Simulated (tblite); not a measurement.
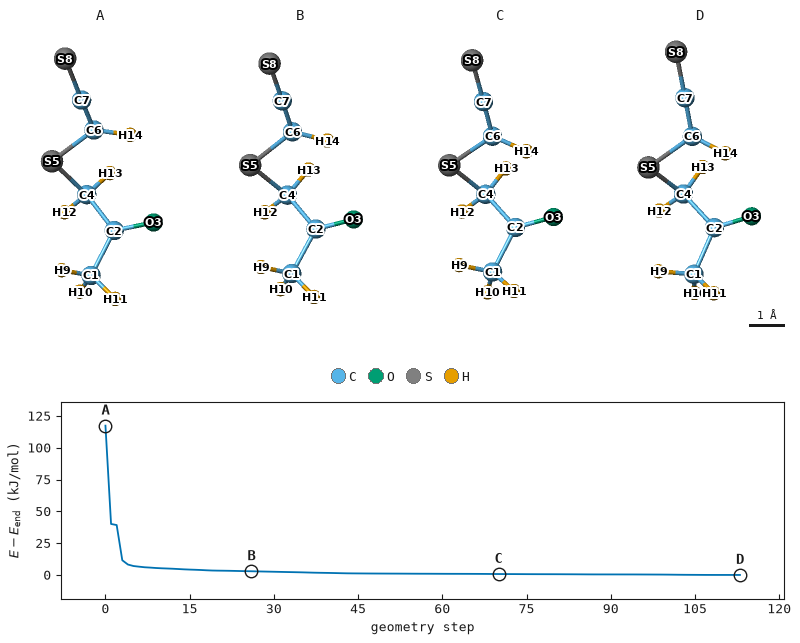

Frames of a relaxation of C$_{5}$H$_{6}$OS$_{2}$, marked on the history of the run. Style: ball-and-stick. Shown from a free direction.

Computed with tblite, GFN2-xTB geometry optimisation, gas phase. 

Q: What happens along the run?

A: The energy falls by 117.3 kJ/mol in 113 geometry steps. The largest move after the best rigid fit is that of H14, 0.71 Å. By element the largest moves are H 0.71 Å, S 0.68 Å, C 0.30 Å, O 0.19 Å. Among the contacts that change: C7–S8 1.808 → 1.556 Å, S5–C6 1.727 → 1.777 Å, C2–O3 1.240 → 1.207 Å, C4–S5 1.819 → 1.839 Å. Among the angles between lasting bonds that change: S5–C6–H14 121.9° → 114.1°, C2–C4–S5 110.3° → 105.5°, C2–C4–H12 108.3° → 113.0°. Groups turn about S5–C6 by about 30°. From step 0 to 26: S8 moves most (0.27 Å), energy −114.5 kJ/mol. From step 26 to 70: H14 moves most (0.43 Å), energy −2.18 kJ/mol. From step 70 to 113: S8 moves most (0.38 Å), energy −0.71 kJ/mol.

```json
{"step": "0", "E − E(0), kJ/mol": "0.00"}
{"step": "1", "E − E(0), kJ/mol": "-77.28"}
{"step": "2", "E − E(0), kJ/mol": "-78.13"}
{"step": "3", "E − E(0), kJ/mol": "-105.81"}
{"step": "4", "E − E(0), kJ/mol": "-109.16"}
{"step": "5", "E − E(0), kJ/mol": "-110.35"}
{"step": "6", "E − E(0), kJ/mol": "-110.85"}
{"step": "7", "E − E(0), kJ/mol": "-111.32"}
{"step": "8", "E − E(0), kJ/mol": "-111.58"}
{"step": "9", "E − E(0), kJ/mol": "-111.89"}
{"step": "10", "E − E(0), kJ/mol": "-112.12"}
{"step": "15", "E − E(0), kJ/mol": "-113.14"}
{"step": "21", "E − E(0), kJ/mol": "-114.02"}
{"step": "26", "E − E(0), kJ/mol": "-114.46"}
{"step": "32", "E − E(0), kJ/mol": "-115.03"}
{"step": "37", "E − E(0), kJ/mol": "-115.55"}
{"step": "43", "E − E(0), kJ/mol": "-116.08"}
{"step": "48", "E − E(0), kJ/mol": "-116.24"}
{"step": "53", "E − E(0), kJ/mol": "-116.33"}
{"step": "59", "E − E(0), kJ/mol": "-116.43"}
{"step": "64", "E − E(0), kJ/mol": "-116.49"}
{"step": "70", "E − E(0), kJ/mol": "-116.64"}
{"step": "75", "E − E(0), kJ/mol": "-116.73"}
{"step": "80", "E − E(0), kJ/mol": "-116.78"}
{"step": "86", "E − E(0), kJ/mol": "-116.91"}
{"step": "91", "E − E(0), kJ/mol": "-116.95"}
{"step": "97", "E − E(0), kJ/mol": "-117.02"}
{"step": "102", "E − E(0), kJ/mol": "-117.19"}
{"step": "108", "E − E(0), kJ/mol": "-117.34"}
{"step": "113", "E − E(0), kJ/mol": "-117.35"}
```
